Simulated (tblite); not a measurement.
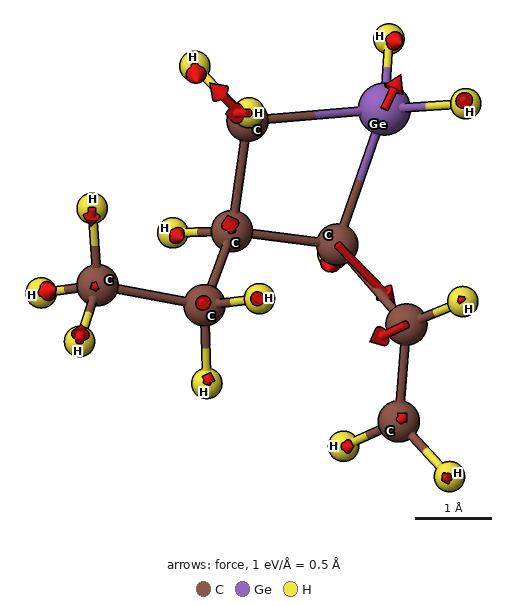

Starting geometry of C$_{7}$H$_{14}$Ge with the computed forces as red arrows. Style: ball-and-stick. Shown at a tilt.

All numbers below come from GFN2-xTB geometry optimisation, gas phase in tblite. 

Is this structure relaxed? If not, where do the atoms go?

It isn't relaxed: the largest force vector, on a C atom, is 2.40 eV/Å. The final displacements have little in common with the starting forces (cosine between the two patterns 0.13). An H atom moves most after the best rigid fit: 1.09 Å. Largest moves by element: H 1.09 Å, C 0.54 Å, Ge 0.34 Å. Among the contacts that change: C–Ge 1.936 → 2.017 Å, C–Ge 1.941 → 1.986 Å, C–C 1.525 → 1.480 Å, Ge–H 1.553 → 1.512 Å. Bond angles that change, for instance: H–Ge–H 121.3° → 107.2°, Ge–C–H 109.6° → 119.6°, Ge–C–H 111.7° → 121.2°. Among other motions, torsion angles change about C–C by about 45°, C–C by about 30°, C–C by about 25°. After 138 geometry steps the energy has fallen by 0.645 eV.

Run time: the GFN2-xTB geometry optimisation behind this (22 atoms in its input) needed 3.5 s of wall time on one thread of Intel Xeon at 2.5 GHz, with a peak memory of 0.18 GiB. The host was shared with other jobs, which can slow a run.
